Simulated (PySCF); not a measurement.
C$_{5}$H$_{6}$FN

```yaml
atoms:
  - { symbol: C, position_ang: [-1.5938, 0.1030, -0.4878] }
  - { symbol: C, position_ang: [-0.1644, 0.0933, -0.0717] }
  - { symbol: C, position_ang: [0.5994, 1.1920, -0.0642] }
  - { symbol: C, position_ang: [1.9508, 1.1885, 0.3223] }
  - { symbol: N, position_ang: [3.0548, 1.1970, 0.6356] }
  - { symbol: C, position_ang: [0.3883, -1.2296, 0.3820] }
  - { symbol: F, position_ang: [-0.2824, -2.2771, -0.1951] }
  - { symbol: H, position_ang: [-1.9221, 1.1020, -0.7607] }
  - { symbol: H, position_ang: [-1.7322, -0.5662, -1.3372] }
  - { symbol: H, position_ang: [-2.2188, -0.2755, 0.3212] }
  - { symbol: H, position_ang: [0.2025, 2.1545, -0.3561] }
  - { symbol: H, position_ang: [0.2663, -1.3421, 1.4678] }
  - { symbol: H, position_ang: [1.4473, -1.3393, 0.1262] }
```

Geometry: GFN2-xTB.

Theory: PBE0/pcSseg-1, SCF density, gas phase, non-relativistic in PySCF.

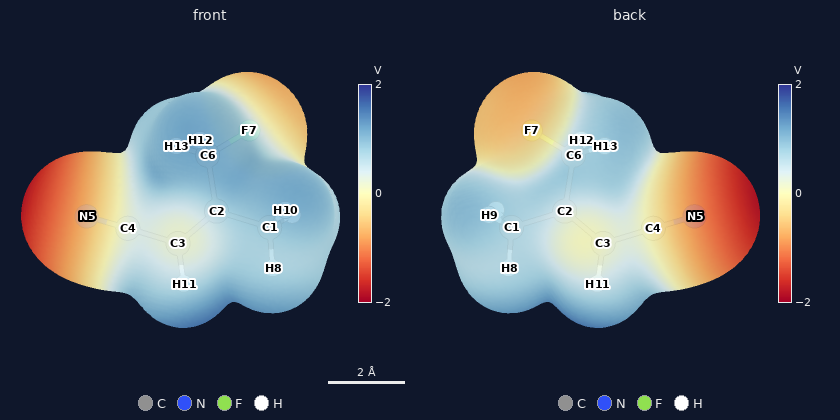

Figure 1. The electrostatic potential painted on the density surface at 0.002 e/bohr³, seen from the front and from behind; the colour scale runs from red (negative) to blue (positive).

Q: Describe the electrostatic potential map.

A: The most negative region (about −1.8 V) lies over N5, the most positive (about +1.5 V) over H11. N5 is a likely acceptor of a hydrogen bond.

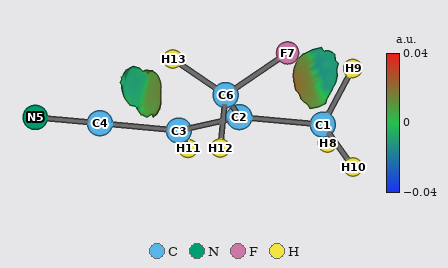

Figure 2. Non-covalent interaction (NCI) plot: the surface where the reduced density gradient is 0.6, for densities under 0.05 a.u., coloured by sign(λ₂)ρ; seen from one side.

Q: What holds or crowds the atoms apart from the covalent bonds?

A: Between C1 and H9 on one side and F7 and C6 on the other: a weak contact, attractive (blue-green) on one side and crowded (olive to red) on the other; between H13 and C6 on one side and C4 and C3 on the other: a weak contact, attractive (blue-green) on one side and crowded (olive to red) on the other.

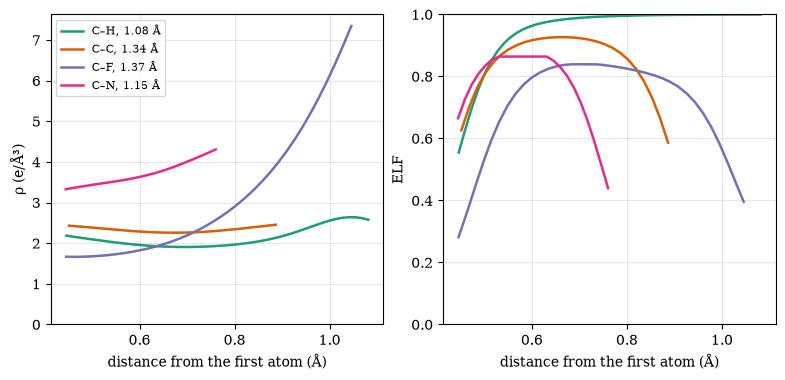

Figure 3. Total electron density and ELF along straight lines between neighbouring atoms. The curves leave out the atomic cores.

Q: Compare the contacts.

A: C–H (1.08 Å): ρ at the midpoint is about 2 e/Å³; the ELF climbs to about 1 towards the hydrogen, as it does in any bond to H; an ordinary covalent bond to hydrogen.
C–C (1.34 Å): the density is about 2.3 e/Å³ at the midpoint; the ELF peaks at about 0.95 between the atoms; a multiple bond.
C–F (1.37 Å): the density is about 2.1 e/Å³ at the midpoint, with its minimum of 1.7 e/Å³ about 0.5 Å from C; the ELF peaks at about 0.85 between the atoms (a shared but strongly polarised pair).
C–N (1.15 Å): the density is about 3.6 e/Å³ at the midpoint; the ELF peaks at about 0.85 between the atoms; a short, multiple covalent bond.

Cost: the PBE0/pcSseg-1 NMR shielding run behind this (13 atoms in its input) took 30 s on one thread of Arm Neoverse N1, with a peak memory of 0.7 GiB. The host was shared with other jobs, which can slow a run.
